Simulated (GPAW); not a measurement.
Calculation of the molecule and its ions, with input and output: CH3FGe (part 1 of 2)

System: CH3FGe, SMILES [CH3][Ge][F].
Method: HCTH407/real-space grid, scalar-relativistic datasets (GPAW 26.7.0).

The geometry comes from this level: PBE0-D4/def2-TZVP.

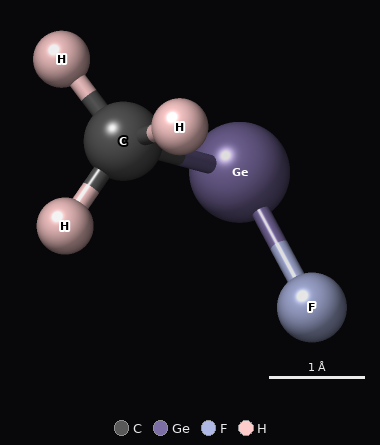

Fig. 1: The input geometry (ball-and-stick view, seen at a tilt). Sticks mark near contacts.

## Summary

```csv
quantity,value
outcome,converged
ionisation energy,9.18 eV
hardware,"1 thread of Arm Neoverse V1, 24 GiB of memory available, shared host"
wall time,2.1 min
peak memory,1.3 GiB
```

## Remarks

Settings chosen away from the usual ones: random set to true. Further notes kept with the run: datasets made with stock radii, not tested.

## Input (gs_ipea.py)
```python
import numpy as np
from ase import Atoms
from ase.units import Bohr
from gpaw import GPAW, setup_paths
from gpaw.atom.configurations import parameters
from gpaw.atom.generator import Generator

# Set up the molecule
positions_bohr = np.array(
              [[ -0.561816,   0.850944,  -0.373788],
               [  2.575130,  -0.470542,   1.185992],
               [  1.610047,  -3.664935,   1.118718],
               [ -0.534226,   2.899218,  -0.616618],
               [ -2.173941,   0.322009,   0.811448],
               [ -0.835448,  -0.057448,  -2.212869]])
atoms = Atoms(['C', 'Ge', 'F', 'H', 'H', 'H'], positions=positions_bohr * Bohr)
atoms.center(vacuum=4.5)

# Generate the setups first
for symbol in ['C', 'F', 'Ge', 'H']:
    Generator(symbol, xcname='HCTH407', scalarrel=True, nofiles=True, txt=None).run(**parameters[symbol])
setup_paths.insert(0, '.')

energies = {}
for name, charge, unpaired in [('neutral', 0, 0), ('oxidised', 1, 1)]:
    atoms.set_initial_magnetic_moments([unpaired / len(atoms)] * len(atoms))
    gpaw_calc = GPAW(mode='fd',
                     h=0.18,
                     xc='HCTH407',
                     charge=charge,
                     occupations={'name': 'fermi-dirac', 'width': 0.0, 'fixmagmom': unpaired > 0},
                     maxiter=100,
                     symmetry='off',
                     random=True,
                     txt='-')
    atoms.calc = gpaw_calc
    energies[name] = atoms.get_potential_energy()
    print(f'{name:10} {energies[name]:12.5f} eV')

ip = energies['oxidised'] - energies['neutral']
print(f'Vertical IP             {ip:.3f} eV')
```

Run as:
```bash
OMP_NUM_THREADS=1 python gs_ipea.py
```

## What the program printed
```
__  _  _
 | _ |_)|_||  |
 |__||  | ||/\| - 26.7.0

units:  Angstrom and eV
cores:  1
OpenMP: False

Versions:
  Python: 3.12.14
  ASE:    3.29.0
  Numpy:  2.5.5
  Scipy:  1.18.1
  Libxc:  7.0.0

        _gpaw.cpython-312-aarch64-linux-gnu.so

Input parameters:
  mode=FD(),
  charge=0.0,
  h=0.18,
  maxiter=100,
  occupations=Occupations(name='fermi-dirac', width=0.0, fixmagmom=False),
  random=True,
  symmetry=Symmetry(point_group=False, time_reversal=False),
  xc=XC(name='HCTH407')
Initializing wave functions with random numbers
         .---------------------------.
        /|                           |
       / |                           |
      /  |                           |
     /   |                           |
    /    |                           |
   /     |                           |
  /      |                           |
 *       |                           |
 |       |      H  H  Ge             |
 |       |        C                  |
 |       |        H F                |
 |       |                           |
 |       .---------------------------.
 |      /                           /
 |     /                           /
 |    /                           /
 |   /                           /
 |  /                           /
 | /                           /
 |/                           /
 *---------------------------*

Atoms  # Å, Bohr magnetons
|   | symbol |        x |        y |        z |    initial magnetic moments |
|---|--------|----------|----------|----------|-----------------------------|
| 0 |      C | 5.353100 | 6.889700 | 5.473200 | ( 0.0000,  0.0000,  0.0000) |
| 1 |     Ge | 7.013100 | 6.190400 | 6.298600 | ( 0.0000,  0.0000,  0.0000) |
| 2 |      F | 6.502400 | 4.500000 | 6.263000 | ( 0.0000,  0.0000,  0.0000) |
| 3 |      H | 5.367700 | 7.973600 | 5.344700 | ( 0.0000,  0.0000,  0.0000) |
| 4 |      H | 4.500000 | 6.609800 | 6.100400 | ( 0.0000,  0.0000,  0.0000) |
| 5 |      H | 5.208300 | 6.409000 | 4.500000 | ( 0.0000,  0.0000,  0.0000) |

Unit cell  # Å
| periodic |         x |         y |         z |   lengths |    angles |
|----------|-----------|-----------|-----------|-----------|-----------|
|       no | 11.513100 |  0.000000 |  0.000000 | 11.513100 | 90.000000 |
|       no |  0.000000 | 12.473600 |  0.000000 | 12.473600 | 90.000000 |
|       no |  0.000000 |  0.000000 | 10.798600 | 10.798600 | 90.000000 |

Number of symmetries: 1
Symmetry operations  # r_c * U_cc + t_c -> r_c
|   | kind |            matrix            |
|---|------|------------------------------|
| 0 |  E   |  1, 0, 0,  0, 1, 0,  0, 0, 1 |

BZ-sampling:
  Number of BZ points: 1
  Number of IBZ points: 1

  Monkhorst-Pack size: [1, 1, 1]
  Monkhorst-Pack shift: [0, 0, 0]

K-points  # in reciprocal-cell coordinates
|   |                                coordinates |     weight |
|---|--------------------------------------------|------------|
| 0 | (  0.00000000,   0.00000000,   0.00000000) | 1.00000000 |

Uniform wave function grid shape: (np.int64(63), np.int64(67), np.int64(59))
Spin-components: 1 (collinear spins)
Bands:           15
Projectors:      24
Spin-degeneracy: 2
Datatype:        float64

  Storage: CPU
  Wave functions: 29_884_680 bytes (29_884_680 per core)

Parallelization:
  kpt:    1
  domain: 1
  band:   1

Density:
  Valence electrons: 18.0
  Components: 1
  Grid points: [64 68 60]
  Charge: 0.0  # |e|

Potential:
  Grid points: [64 68 60]

species:
  C:
    name:    Carbon
    Z:       6.0
    valence: 4
    core:    2
    charge:  0.0  # [|e|]
    file:    C.HCTH407
    compensation charges:
      type: gauss
      rc: 0.20  # [Å]
      lmax: 2
    cutoffs:
      filter: 1.14  # [Å]
      core: 1.14  # [Å]
    projectors
    | kind |    occ | energy [eV] | rcut [Å] |
    |------|--------|-------------|----------|
    |   2s |  2.000 |     -14.079 |    0.635 |
    |   2p |  2.000 |      -5.448 |    0.635 |
    |    s |        |      13.133 |    0.635 |
    |    p |        |      21.764 |    0.635 |
    |    d |        |       0.000 |    0.635 |

    Using partial waves for C as LCAO basis

  Ge:
    name:    Germanium
    Z:       32.0
    valence: 4
    core:    28
    charge:  0.0  # [|e|]
    file:    Ge.HCTH407
    compensation charges:
      type: gauss
      rc: 0.32  # [Å]
      lmax: 2
    cutoffs:
      filter: 1.77  # [Å]
      core: 3.42  # [Å]
    projectors
    | kind |    occ | energy [eV] | rcut [Å] |
    |------|--------|-------------|----------|
    |   4s |  2.000 |     -11.866 |    1.005 |
    |   4p |  2.000 |      -4.016 |    1.005 |
    |    s |        |      15.345 |    1.005 |
    |    p |        |      23.195 |    1.005 |
    |    d |        |       0.000 |    1.005 |

    Using partial waves for Ge as LCAO basis

  F:
    name:    Fluorine
    Z:       9.0
    valence: 7
    core:    2
    charge:  0.0  # [|e|]
    file:    F.HCTH407
    compensation charges:
      type: gauss
      rc: 0.20  # [Å]
      lmax: 2
    cutoffs:
      filter: 1.14  # [Å]
      core: 0.74  # [Å]
    projectors
    | kind |    occ | energy [eV] | rcut [Å] |
    |------|--------|-------------|----------|
    |   2s |  2.000 |     -30.382 |    0.635 |
    |   2p |  5.000 |     -11.438 |    0.635 |
    |    s |        |      -3.171 |    0.635 |
    |    p |        |      15.773 |    0.635 |
    |    d |        |       0.000 |    0.635 |

    Using partial waves for F as LCAO basis

  H:
    name:    Hydrogen
    Z:       1.0
    valence: 1
    core:    0
    charge:  0.0  # [|e|]
    file:    H.HCTH407
    compensation charges:
      type: gauss
      rc: 0.15  # [Å]
      lmax: 2
    cutoffs:
      filter: 0.85  # [Å]
      core: 0.53  # [Å]
    projectors
    | kind |    occ | energy [eV] | rcut [Å] |
    |------|--------|-------------|----------|
    |   1s |  1.000 |      -6.756 |    0.476 |
    |    s |        |      20.455 |    0.476 |
    |    p |        |       0.000 |    0.476 |

    Using partial waves for H as LCAO basis

Reference energy: -60918.639545  # eV

eigensolver:
  PPCG
  Converge bands: occupied
  niter=2

density mixing:
  MSR1-Mixer
  Pratt-step length: 0.05
  Maximum mixing coefficient: 0.75
  Old densities: 10
  SVD Regularization: 0.005
  Good broyden scale: 1.0
  Trust region scale: 1.0
  Backstep threshold: 4.0
  History deletion threshold: 6.0
  Fourier metric: weight=20.0, sigma=0.015

occupation numbers:
  # Zero width

FastPoissonSolver using
    Stencil: 6*3+1=19 point O(h^6) finite-difference Laplacian
    FFT axes: []
    FST axes: [np.int64(2), np.int64(0), np.int64(1)]

xc functional:
  name: HCTH407 with 2 nearest neighbor stencil
interpolation: tri-quintic # 5. degree polynomial

Initialization done in: 1.876 s

convergence criteria:
- Maximum [total energy] change in last 3 cyles: 0.0005 eV / valence electron
- Maximum integral of absolute [dens]ity change: 0.0001 electrons / valence electron
- Maximum integral of absolute [eigenst]ate change: 4e-08 eV^2 / valence electron
maximum number of iterations: 100

SCF iterations
|iter     |     time |      energy | eigst |  dens |
|---------|----------|-------------|-------|-------|
|iter:   1| 00:00:03 |  579.327058 | +4.81 |       |
|iter:   2| 00:00:05 |  261.892835 | +3.60 | +0.25 |
|iter:   3| 00:00:06 |   81.287660 | +3.55 | +0.03 |
|iter:   4| 00:00:07 |  -71.210461 | +3.30 | -0.46 |
|iter:   5| 00:00:09 |  -77.625230 | +2.28 | -0.24 |
|iter:   6| 00:00:10 |  -77.107974 | +1.33 | -0.24 |
|iter:   7| 00:00:12 |  -64.052310 | +0.49 | -0.24 |
|iter:   8| 00:00:13 |  -45.243603 | +0.60 | -0.29 |
|iter:   9| 00:00:15 |  -32.803630 | +0.94 | -0.44 |
|iter:  10| 00:00:16 |  -36.256102 | +0.40 | -0.67 |
|iter:  11| 00:00:18 |  -33.702075 | -0.25 | -0.61 |
|iter:  12| 00:00:19 |  -32.579494 | -0.80 | -0.70 |
|iter:  13| 00:00:20 |  -28.372501 | +0.34 | -0.74 |
|iter:  14| 00:00:22 |  -28.045793 | -0.32 | -1.18 |
|iter:  15| 00:00:23 |  -27.989558 | -0.27 | -1.39 |
|iter:  16| 00:00:25 |  -27.950420 | -0.62 | -1.60 |
|iter:  17| 00:00:26 |  -27.955435 | -1.77 | -1.99 |
|iter:  18| 00:00:28 |  -27.955854c| -2.56 | -2.45 |
|iter:  19| 00:00:29 |  -27.955936c| -3.65 | -3.11 |
|iter:  20| 00:00:31 |  -27.955947c| -4.58 | -3.54 |
|iter:  21| 00:00:32 |  -27.955948c| -5.38 | -3.99 |
|iter:  22| 00:00:34 |  -27.955947c| -6.00 | -4.41c|
|iter:  23| 00:00:35 |  -27.955947c| -6.79 | -4.93c|
|iter:  24| 00:00:37 |  -27.955947c| -7.42c| -5.44c|

Converged in 24 steps
SCF loop duration: 34.346 s (1.431 s/step)
Energy contributions relative to reference atoms: (reference = -60918.639545)

Energy contributions:
  Kinetic:          36.481285
  Coulomb:         -38.719897
  Zero:              0.380515
  External:          0.000000
  Xc:              -26.097850
  Entropy:           0.000000
  Spinorbit:         0.000000
  ----------------------------
  Free energy:     -27.955947
  Extrapolated:    -27.955947

dipole moment: (-0.006007, 0.444876, -0.052287)  # |e|*Ang
```
